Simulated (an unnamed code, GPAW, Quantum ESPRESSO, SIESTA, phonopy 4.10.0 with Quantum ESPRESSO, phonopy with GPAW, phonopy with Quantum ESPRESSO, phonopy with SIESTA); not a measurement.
# TiPbS3 (Pm-3m): modes at Γ in several programs

Wanted: relaxed cell and Γ modes of TiPbS3 (Pm-3m), from more than one program.

Calculated with Quantum ESPRESSO 7.5; DFT LDA, plane waves, GBRV ultrasoft pseudopotentials (first level).

The structure was built from a prototype and need not be the compound's stable phase.

### Step 1. The structure

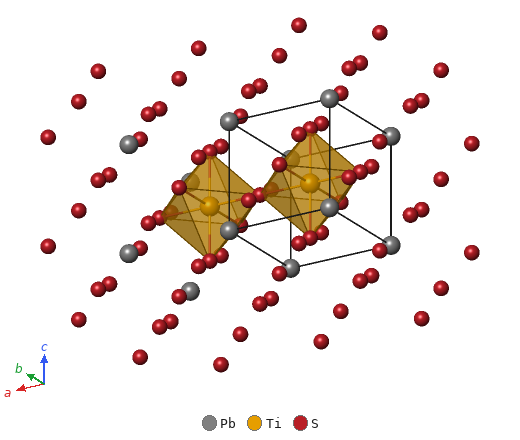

The cell as given, from a free direction (lead grey, titanium orange, sulfur red). 2×1×1 cells are drawn. Some periodic images of atoms are drawn too.

### Step 2. A probe with smearing

A cheap run with smearing and empty bands tells whether the crystal has a gap, which sets the smearing width and the k meshes later on.

This step: DFT LDA, scalar-relativistic, plane waves, PAW; PAW set soft_1 (unnamed code).

input.yaml

```yaml
crystal:
  lattice:
    - [4.7922, 0.0, 0.0]
    - [0.0, 4.7922, 0.0]
    - [0.0, 0.0, 4.7922]
  atoms:
    - { symbol: Pb, position: [0.0, 0.0, 0.0] }
    - { symbol: Ti, position: [0.5, 0.5, 0.5] }
    - { symbol: S, position: [0.5, 0.5, 0.0] }
    - { symbol: S, position: [0.5, 0.0, 0.5] }
    - { symbol: S, position: [0.0, 0.5, 0.5] }
kpoints:
  mp_grid: { grid: [4, 4, 4] }
hamiltonian:
  xc: lda
  pseudopotentials: { kind: paw, paw: { folder: soft_1 }, xc_functional: pbe }
scf:
  occupations: { method: gaussian, width: 0.1 }
output:
  forces: true
  stress: true
  eigenvalues: true
```

On the command line:

```sh
$ dft run input.yaml --threads 4 --pin off --max-ram 9216MiB --backend cpu --events-out ev --progress --plain --runs-dir out
```

Numbers of over 12 decimals in the logs are rounded to 6 here.

The program printed:

```text
Engine: dft, aarch64-unknown-linux-gnu
Pseudopotentials: kind: paw
Pseudopotential: Pb, paw, valence charge 14, recommended cutoff 420 eV (normal), soft_1/Pb.paw
Pseudopotential: Ti, paw, valence charge 12, recommended cutoff 420 eV (normal), soft_1/Ti.paw
Pseudopotential: S, paw, valence charge 6, recommended cutoff 420 eV (normal), soft_1/S.paw
Functional definition: SPW92
  exchange = slater_x
  correlation = pw_c
Crystal: 5 atoms, lattice volume = 110.054 Å³
Basis set: ecut = 420 eV, 2109 PW (Γ)
Bands: 27, of which v1, the nominal top of the filled ones, is band 22 counted from 1 (21 counted from 0)
Symmetry: 48 space group operations
Space group: Pm-3m (ITA 221), of the structure as read, at distance tolerance 4.8e-5 Å
k-points: 10 of 64
Non-local potential: Pb, projectors of the file, l = 0: 2, l = 1: 2, l = 2: 2, l = 3: 1
Non-local potential: Ti, projectors of the file, l = 0: 3, l = 1: 2, l = 2: 3, l = 3: 1
[...]
--- Forces (eV/Å), atoms counted from 1 ---
  atom   1  Pb    -0.00000000    -0.00000000     0.00000000
  atom   2  Ti     0.00000000    -0.00000000    -0.00000000
  atom   3  S      0.00000000    -0.00000000    -0.00000000
  atom   4  S     -0.00000000    -0.00000000     0.00000000
  atom   5  S      0.00000000     0.00000000    -0.00000000
  max |Σ_I F_I| component: 3.25e-29 eV/Å
--- Stress (GPa, compression-positive) ---
       -6.616253      -0.000000       0.000000
       -0.000000      -6.616253       0.000000
        0.000000       0.000000      -6.616253
  P = ⅓ Tr σ = -6.6163 GPa (-66.163 kbar)
--- Band table (eV; the first three rows and the last of 10) ---
  k-point 0: bands = [... 18 lower, 6.6281, 7.1111, 7.1111, 7.1111, 7.8846, 7.8846, 7.8846, 9.2812, ... 6 higher]
  k-point 1: bands = [... 18 lower, 6.3177, 6.3533, 7.0669, 7.0669, 7.9039, 8.8971, 8.8971, 9.2957, ... 6 higher]
  k-point 2: bands = [... 18 lower, 6.1148, 6.6139, 7.2167, 7.2167, 7.9235, 8.5649, 9.3058, 9.4005, ... 6 higher]
  k-point 9: bands = [... 18 lower, 4.3258, 8.0225, 8.0225, 8.0225, 9.2654, 9.2654, 9.2654, 12.3530, ... 6 higher]
[key lines of the parts left out:]
SCF converged after 9 iterations
Free energy (F): -16666.943884 eV
Fermi energy:    7.963771 eV
```

Run time: 1.4 s. Hardware: 4 threads of Arm Neoverse V2, shared host; peak memory 0.38 GiB; 3.3 s of CPU time.

Worked out from the results:

- pressure: -6.616 GPa
- volume per atom: 22.01 Å³
- gap on the k-mesh: 0 eV

No gap opens on this mesh, so smearing is kept; the start stands at -6.6 GPa.

### Step 3. The level's own cell, Quantum ESPRESSO LDA

A level has its own equilibrium cell, which is sought here; levels that aren't relaxed below take the first one's cell. Plane waves with GBRV ultrasoft potentials: the basis doesn't move with the atoms and converges with the cutoff.

This step: DFT LDA, plane waves, GBRV ultrasoft pseudopotentials (Quantum ESPRESSO 7.5).

relax.py

```python
import os
import numpy as np
from ase.io import read, write
from ase.calculators.espresso import Espresso, EspressoProfile
from ase.constraints import FixSymmetry
from ase.optimize import BFGS
from ase.filters import FrechetCellFilter

def calculator(label):
    return Espresso(profile=EspressoProfile(command='mpirun -n 4 pw.x -nk 4', pseudo_dir=os.path.abspath('pseudo')), directory=label,
                    pseudopotentials={'Pb': 'Pb.upf', 'Ti': 'Ti.upf', 'S': 'S.upf'}, kpts=(8, 8, 8),
                    input_data=dict(ecutwfc=54.0, ecutrho=324.0, occupations='smearing', smearing='fd', degauss=0.00735, conv_thr=1e-10,
                                    mixing_beta=0.7, electron_maxstep=200, tprnfor=True, tstress=True))

atoms = read('POSCAR')
atoms.set_constraint(FixSymmetry(atoms, symprec=1e-3))
atoms.calc = calculator('relax')
opt = BFGS(FrechetCellFilter(atoms), trajectory='relax.traj')
if not opt.run(fmax=0.002, steps=80):
    raise RuntimeError('relaxation not converged')
print('cell', atoms.cell.cellpar().round(4), 'volume per atom', round(atoms.get_volume() / len(atoms), 4))
```

POSCAR

```
Pb Ti S 
 1.0000000000000000
     4.7922000000000002    0.0000000000000000    0.0000000000000000
     0.0000000000000000    4.7922000000000002    0.0000000000000000
     0.0000000000000000    0.0000000000000000    4.7922000000000002
 Pb  Ti  S  
   1   1   3
Direct
  0.0000000000000000  0.0000000000000000  0.0000000000000000
  0.5000000000000000  0.5000000000000000  0.5000000000000000
  0.5000000000000000  0.5000000000000000  0.0000000000000000
  0.5000000000000000  0.0000000000000000  0.5000000000000000
  0.0000000000000000  0.5000000000000000  0.5000000000000000
```

On the command line:

```sh
$ python relax.py
```

The program printed:

```text
[clock times left out]
Step          Energy          fmax
BFGS:    0    -4841.290386        0.879066
BFGS:    1    -4841.322045        0.805715
BFGS:    2    -4841.474745        0.092543
BFGS:    3    -4841.476631        0.008119
BFGS:    4    -4841.476643        0.000037
cell [ 4.6623  4.6623  4.6623 90.     90.     90.    ] volume per atom 20.2685
```

Relaxation path:

```tsv
step	energy less that of the first step (eV)	volume (Å³)
1	0.0000	110.05
2	-0.0317	109.23
3	-0.1844	100.55
4	-0.1862	101.41
5	-0.1863	101.34
```

```tsv
conventional cell, symmetrised	before	after	change
a (Å)	4.792	4.662	-2.7 %
b (Å)	4.792	4.662	-2.7 %
c (Å)	4.792	4.662	-2.7 %
volume (Å³/atom)	22.01	20.27	-7.9 %
```

The relaxed structure:

```xyz
5
Lattice="4.6623 0.0000 0.0000 0.0000 4.6623 0.0000 0.0000 0.0000 4.6623" Properties=species:S:1:pos:R:3 pbc="T T T"
Pb    0.0000    0.0000    0.0000
Ti    2.3311    2.3311    2.3311
S     2.3311    2.3311    0.0000
S     2.3311    0.0000    2.3311
S     0.0000    2.3311    2.3311
```

Worked out from the results:

```
volume per atom : 20.27 Å³
```

The cutoff is raised for this step, since the stress converges more slowly than the forces and a low one would shrink the cell.

### Step 4. Displaced cells, Quantum ESPRESSO LDA (own cell)

At the zone centre all cells move alike, so single atoms of the unit cell are moved, by 0.01 Å along the few directions that symmetry leaves unlike.

forces.py

```python
import os
import numpy as np
from ase.io import read, write
from ase.calculators.espresso import Espresso, EspressoProfile
from glob import glob

def calculator(label):
    return Espresso(profile=EspressoProfile(command='mpirun -n 4 pw.x -nk 4', pseudo_dir=os.path.abspath('pseudo')), directory=label,
                    pseudopotentials={'Pb': 'Pb.upf', 'Ti': 'Ti.upf', 'S': 'S.upf'}, kpts=(8, 8, 8),
                    input_data=dict(ecutwfc=40.0, ecutrho=240.0, occupations='smearing', smearing='fd', degauss=0.00735, conv_thr=1e-10,
                                    mixing_beta=0.7, electron_maxstep=200, tprnfor=True, tstress=False))

forces = []
for name in sorted(glob('POSCAR-*')):
    atoms = read(name, format='vasp')
    atoms.calc = calculator(name.replace('POSCAR', 'disp'))
    forces.append(atoms.get_forces())
    print(name, 'energy', round(atoms.get_potential_energy(), 6), 'eV  largest force', round(float(abs(forces[-1]).max()), 5), 'eV/A', flush=True)
np.save('forces.npy', np.array(forces))
```

POSCAR

```
Pb Ti S 
 1.0000000000000000
     4.6622694999999981    0.0000000000000000    0.0000000000000000
     0.0000000000000000    4.6622694999999981    0.0000000000000000
     0.0000000000000000    0.0000000000000000    4.6622694999999981
 Pb  Ti  S  
   1   1   3
Direct
  0.0000000000000000  0.0000000000000000  0.0000000000000000
  0.5000000000000000  0.5000000000000000  0.5000000000000000
  0.5000000000000000  0.5000000000000000  0.0000000000000000
  0.5000000000000000  0.0000000000000000  0.5000000000000000
  0.0000000000000000  0.5000000000000000  0.5000000000000000
```

displace.py

```python
import phonopy
from phonopy.interface.calculator import read_crystal_structure, write_supercells_with_displacements

cell, info = read_crystal_structure('POSCAR', interface_mode='vasp')
ph = phonopy.Phonopy(cell, supercell_matrix=[1, 1, 1], primitive_matrix='P')
ph.generate_displacements(distance=0.01)
write_supercells_with_displacements('vasp', ph.supercell, ph.supercells_with_displacements)
ph.save('phonopy_disp.yaml')
print(len(ph.supercells_with_displacements), 'displaced supercells of', len(ph.supercell), 'atoms')
```

On the command line:

```sh
$ python displace.py
$ python forces.py
```

The program printed:

```text
POSCAR-001 energy -4841.469389 eV  largest force 0.02 eV/A
POSCAR-002 energy -4841.469063 eV  largest force 0.06924 eV/A
POSCAR-003 energy -4841.46892 eV  largest force 0.09161 eV/A
```

The largest force components lie between 0.02 and 0.092 eV/Å. The forces are taken at 40 Ry, well under the cutoff of the relaxation, so they carry a larger basis error.

### Step 5. From forces to phonons, Quantum ESPRESSO LDA (own cell)

Forces over shifts give the constants, symmetry fills in the rest, and the drift of the forces is removed so that the acoustic modes vanish at Γ.

phonons.py

```python
import numpy as np
import phonopy

ph = phonopy.load('phonopy_disp.yaml', produce_fc=False, is_nac=False)
f = np.load('forces.npy')
ph.forces = f - f.mean(axis=1, keepdims=True)
ph.produce_force_constants()
ph.symmetrize_force_constants()
ph.run_qpoints([[0, 0, 0]])
print('THz', np.round(ph.qpoints.frequencies[0], 3))
ph.set_irreps([0, 0, 0], degeneracy_tolerance=0.05)
ph.show_irreps()
```

On the command line:

```sh
$ python phonons.py
```

The program printed:

```text
THz [-2.991 -2.991 -2.991 -1.931 -1.931 -1.931 -0.     0.     0.     0.699
  0.699  0.699 11.336 11.336 11.336]

-------------------------------
  Irreducible representations
-------------------------------
q-point: [0. 0. 0.]
Point group: m-3m
Point group at q-point: m-3m

Original rotation matrices:

     1         2         3         4         5         6
 --------  --------  --------  --------  --------  --------
  1  0  0  -1  0  0   0 -1  0   0  1  0  -1  0  0   1  0  0
  0  1  0   0 -1  0   1  0  0  -1  0  0   0 -1  0   0  1  0
  0  0  1   0  0 -1   0  0  1   0  0 -1   0  0  1   0  0 -1

     7         8         9        10        11        12
 --------  --------  --------  --------  --------  --------
  0  1  0   0 -1  0   1  0  0  -1  0  0   0 -1  0   0  1  0
 -1  0  0   1  0  0   0 -1  0   0  1  0  -1  0  0   1  0  0
  0  0  1   0  0 -1   0  0 -1   0  0  1   0  0 -1   0  0  1

    13        14        15        16        17        18
 --------  --------  --------  --------  --------  --------
 -1  0  0   1  0  0   0  1  0   0 -1  0   0  0  1   0  0 -1
  0  1  0   0 -1  0   1  0  0  -1  0  0   1  0  0  -1  0  0
  0  0 -1   0  0  1   0  0 -1   0  0  1   0  1  0   0 -1  0

    19        20        21        22        23        24
 --------  --------  --------  --------  --------  --------
  0  0  1   0  0 -1   0  0  1   0  0 -1   0  0  1   0  0 -1
  0 -1  0   0  1  0  -1  0  0   1  0  0   0  1  0   0 -1  0
  1  0  0  -1  0  0   0 -1  0   0  1  0  -1  0  0   1  0  0

    25        26        27        28        29        30
 --------  --------  --------  --------  --------  --------
  0  0 -1   0  0  1   0  0 -1   0  0  1   0  0 -1   0  0  1
  1  0  0  -1  0  0   0 -1  0   0  1  0  -1  0  0   1  0  0
  0 -1  0   0  1  0  -1  0  0   1  0  0   0  1  0   0 -1  0

    31        32        33        34        35        36
 --------  --------  --------  --------  --------  --------
  0  0 -1   0  0  1   0  1  0   0 -1  0   1  0  0  -1  0  0
[...]
37        38        39        40        41        42
 --------  --------  --------  --------  --------  --------
[...]
43        44        45        46        47        48
 --------  --------  --------  --------  --------  --------
[...]
Transformation matrix:

 1.000  0.000  0.000
 0.000  1.000  0.000
 0.000  0.000  1.000

Rotation matrices after transformation matrix:

     E         i        C4        S4       C4^2       sgh
 --------  --------  --------  --------  --------  --------
[...]
C4        S4       C4^2       sgh       C2        sgd
 --------  --------  --------  --------  --------  --------
[...]
C4^2       sgh       C2        sgd       C3        S6
 --------  --------  --------  --------  --------  --------
[...]
C2        sgd       C3        S6        C4        S4
 --------  --------  --------  --------  --------  --------
[...]
C3        S6        C2        sgd       C3        S6
 --------  --------  --------  --------  --------  --------
[...]
C4        S4        C3        S6        C4        S4
 --------  --------  --------  --------  --------  --------
[...]
0  1  0   0 -1  0   0  0  1   0  0 -1   0  0  1   0  0 -1
  1  0  0  -1  0  0   1  0  0  -1  0  0   0 -1  0   0  1  0

    C3        S6        C2        sgd       C3        S6
 --------  --------  --------  --------  --------  --------
  0 -1  0   0  1  0  -1  0  0   1  0  0   0 -1  0   0  1  0
  0  0  1   0  0 -1   0  0  1   0  0 -1   0  0 -1   0  0  1
 -1  0  0   1  0  0   0  1  0   0 -1  0   1  0  0  -1  0  0

    C2        sgd       C3        S6        C4        S4
 --------  --------  --------  --------  --------  --------
 -1  0  0   1  0  0   0  1  0   0 -1  0   1  0  0  -1  0  0
  0  0 -1   0  0  1   0  0 -1   0  0  1   0  0 -1   0  0  1
  0 -1  0   0  1  0  -1  0  0   1  0  0   0  1  0   0 -1  0

Character table:

  1 (  -2.991): T1u
    ( 3,   0.0) ( 3, 180.0) ( 1,   0.0) ( 1, 180.0) ( 1, 180.0) ( 1,   0.0)
    ( 1,   0.0) ( 1, 180.0) ( 1, 180.0) ( 1,   0.0) ( 1, 180.0) ( 1,   0.0)
    ( 1, 180.0) ( 1,   0.0) ( 1, 180.0) ( 1,   0.0) ( 0,   0.0) ( 0,   0.0)
    ( 1, 180.0) ( 1,   0.0) ( 0,   0.0) ( 0,   0.0) ( 1,   0.0) ( 1, 180.0)
    ( 0,   0.0) ( 0,   0.0) ( 1, 180.0) ( 1,   0.0) ( 0,   0.0) ( 0,   0.0)
    ( 1,   0.0) ( 1, 180.0) ( 0,   0.0) ( 0,   0.0) ( 1,   0.0) ( 1, 180.0)
    ( 0,   0.0) ( 0,   0.0) ( 1, 180.0) ( 1,   0.0) ( 0,   0.0) ( 0,   0.0)
    ( 1, 180.0) ( 1,   0.0) ( 0,   0.0) ( 0,   0.0) ( 1,   0.0) ( 1, 180.0)

  4 (  -1.931): T2u
    ( 3,   0.0) ( 3, 180.0) ( 1, 180.0) ( 1,   0.0) ( 1, 180.0) ( 1,   0.0)
    ( 1, 180.0) ( 1,   0.0) ( 1, 180.0) ( 1,   0.0) ( 1,   0.0) ( 1, 180.0)
    ( 1, 180.0) ( 1,   0.0) ( 1,   0.0) ( 1, 180.0) ( 0,   0.0) ( 0,   0.0)
    ( 1,   0.0) ( 1, 180.0) ( 0,   0.0) ( 0,   0.0) ( 1, 180.0) ( 1,   0.0)
    ( 0,   0.0) ( 0,   0.0) ( 1,   0.0) ( 1, 180.0) ( 0,   0.0) ( 0,   0.0)
    ( 1, 180.0) ( 1,   0.0) ( 0,   0.0) ( 0,   0.0) ( 1, 180.0) ( 1,   0.0)
    ( 0,   0.0) ( 0,   0.0) ( 1,   0.0) ( 1, 180.0) ( 0,   0.0) ( 0,   0.0)
    ( 1,   0.0) ( 1, 180.0) ( 0,   0.0) ( 0,   0.0) ( 1, 180.0) ( 1,   0.0)

  7 (  -0.000): T1u
[...]
10 (   0.699): T1u
[...]
13 (  11.336): T1u
    ( 3,   0.0) ( 3, 180.0) ( 1,   0.0) ( 1, 180.0) ( 1, 180.0) ( 1,   0.0)
    ( 1,   0.0) ( 1, 180.0) ( 1, 180.0) ( 1,   0.0) ( 1, 180.0) ( 1,   0.0)
    ( 1, 180.0) ( 1,   0.0) ( 1, 180.0) ( 1,   0.0) ( 0,   0.0) ( 0,   0.0)
    ( 1, 180.0) ( 1,   0.0) ( 0,   0.0) ( 0,   0.0) ( 1,   0.0) ( 1, 180.0)
    ( 0,   0.0) ( 0,   0.0) ( 1, 180.0) ( 1,   0.0) ( 0,   0.0) ( 0,   0.0)
    ( 1,   0.0) ( 1, 180.0) ( 0,   0.0) ( 0,   0.0) ( 1,   0.0) ( 1, 180.0)
    ( 0,   0.0) ( 0,   0.0) ( 1, 180.0) ( 1,   0.0) ( 0,   0.0) ( 0,   0.0)
    ( 1, 180.0) ( 1,   0.0) ( 0,   0.0) ( 0,   0.0) ( 1,   0.0) ( 1, 180.0)
```

Numbers from this step:

```
highest optical zone-centre mode (no LO-TO term) : 378.1 cm⁻¹
lowest optical zone-centre mode                  : -99.77 cm⁻¹
```

No LO-TO term; unit eigenvectors of the mass-weighted matrix. Modes at Γ, with each element's share of the kinetic energy (negative means imaginary):

```tsv
mode	frequency (cm⁻¹)	symmetry	Pb %	Ti %	S %
1	-99.8	T1u	27	0	73
2	-99.8	T1u	27	0	73
3	-99.8	T1u	27	0	73
4	-64.4	T2u	0	0	100
5	-64.4	T2u	0	0	100
6	-64.4	T2u	0	0	100
7	0.0	T1u	59	14	27
8	0.0	T1u	59	14	27
9	0.0	T1u	59	14	27
10	23.3	T1u	14	71	15
11	23.3	T1u	14	71	15
12	23.3	T1u	14	71	15
13	378.1	T1u	0	15	85
14	378.1	T1u	0	15	85
15	378.1	T1u	0	15	85
```

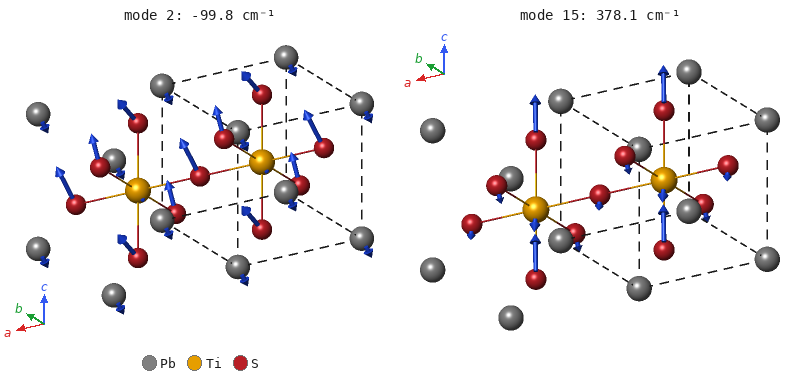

Displacement patterns of modes 2 and 15 at Γ; arrows are exaggerated. 2×1×1 cells are drawn. Some periodic images of atoms are drawn too.

The lowest optical mode at Γ is imaginary, 100i cm⁻¹.

### Step 6. Relaxing the cell, SIESTA LDA TZP

A level has its own equilibrium cell, which is sought here; levels that aren't relaxed below take the first one's cell. Strictly confined atomic orbitals (TZP) keep the basis small; forces then carry an error of the basis and a ripple from the real-space grid.

This step: DFT LDA, numerical atomic orbitals (TZP), PseudoDojo norm-conserving pseudopotentials converted to PSML (SIESTA 5.4.2).

relax.py

```python
import os
import numpy as np
from ase.io import read, write
from ase.units import Rydberg
from ase.calculators.siesta import Siesta
from ase.calculators.siesta.parameters import Species
from ase.constraints import FixSymmetry
from ase.optimize import BFGS
from ase.filters import FrechetCellFilter

def calculator(label):
    return Siesta(label='siesta', directory=label, command='mpirun -n 4 siesta < PREFIX.fdf > PREFIX.out', xc='PW92', basis_set='TZP',
                  energy_shift=0.002 * Rydberg, mesh_cutoff=800 * Rydberg, spin='non-polarized', pseudo_path=os.path.abspath('pseudo'), symlink_pseudos=True,
                  species=[Species(symbol=e, basis_set='TZP', pseudopotential=e + '.psml') for e in ['Pb', 'Ti', 'S']],
                  fdf_arguments={'kgrid.MonkhorstPack': ['8 0 0 0.0', '0 8 0 0.0', '0 0 8 0.0'], 'SCF.DM.Tolerance': 1e-6, 'MaxSCFIterations': 200, 'SCF.MustConverge': True,
                                 'ElectronicTemperature': '0.1 eV', 'SCF.Mixer.Weight': 0.2, 'SCF.Mixer.History': 8, 'Diag.ParallelOverK': True,
                                 'Grid.CellSampling': ['0.5 0.5 0.0', '0.5 0.0 0.5', '0.0 0.5 0.5']})

atoms = read('POSCAR')
atoms.set_constraint(FixSymmetry(atoms, symprec=1e-3))
atoms.calc = calculator('relax')
opt = BFGS(FrechetCellFilter(atoms), trajectory='relax.traj')
if not opt.run(fmax=0.002, steps=80):
    raise RuntimeError('relaxation not converged')
print('cell', atoms.cell.cellpar().round(4), 'volume per atom', round(atoms.get_volume() / len(atoms), 4))
```

POSCAR is that of step 4.

On the command line:

```sh
$ python relax.py
```

The program printed:

```text
[clock times left out]
Step          Energy          fmax
BFGS:    0    -4432.695230        0.148961
BFGS:    1    -4432.696132        0.133980
BFGS:    2    -4432.699914        0.000519
cell [ 4.682  4.682  4.682 90.    90.    90.   ] volume per atom 20.5275
```

Step by step:

```tsv
step	energy less that of the first step (eV)	volume (Å³)
1	0.0000	101.34
2	-0.0009	101.47
3	-0.0047	102.64
```

```tsv
conventional cell, symmetrised	before	after	change
a (Å)	4.662	4.682	+0.4 %
b (Å)	4.662	4.682	+0.4 %
c (Å)	4.662	4.682	+0.4 %
volume (Å³/atom)	20.27	20.53	+1.3 %
```

The relaxed structure:

```
CELL_PARAMETERS angstrom
4.68204 0.00000 0.00000
0.00000 4.68204 0.00000
0.00000 0.00000 4.68204
ATOMIC_POSITIONS crystal
Pb 0.00000 0.00000 0.00000
Ti 0.50000 0.50000 0.50000
S 0.50000 0.50000 0.00000
S 0.50000 0.00000 0.50000
S 0.00000 0.50000 0.50000
```

Worked out from the results:

* volume per atom: 20.53 Å³

Its volume is 1.3 % above that of the first level.

(Continued in part 2 of 2.)

[Host names and launcher messages were left out of these logs when they were recorded.]

[Logs are printed without paths, hosts, clocks, repeated set-up lines and the standing remarks that a program may print on its own settings, such as how far it seeks lower states.]

[Hosts, paths, dates, database ids (printed as entryN), source tags and the programs' standing remarks are cut or masked in the printed files.]
